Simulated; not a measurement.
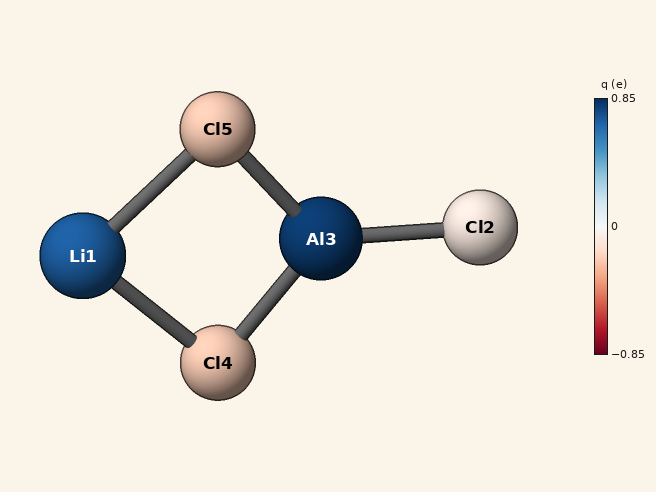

Atoms are coloured by their Mulliken charges. Charge +1, singlet. Computed geometry: PBE-D4/def2-SVP optimisation. No frequency run is at hand to confirm it as a minimum. Level of theory: RKS PBE-D4/def2-SVP.

Which atom carries the highest charge (most positive or least negative)?

Answer. Al3 (0.80 e).

And the lowest?

Answer. Cl4, Cl5 (−0.21 e).

Give the Mulliken charges atom by atom.

```csv
atom,value (e)
Li1,0.69
Cl2,−0.07
Al3,0.80
Cl4,−0.21
Cl5,−0.21
```

Mulliken values depend strongly on the basis set and can even reverse the polarity of a bond.

The run behind this (5 atoms in its input) needed 8.5 s on 4 threads of Arm Neoverse V2. The host was shared with other jobs. The program was a development build.
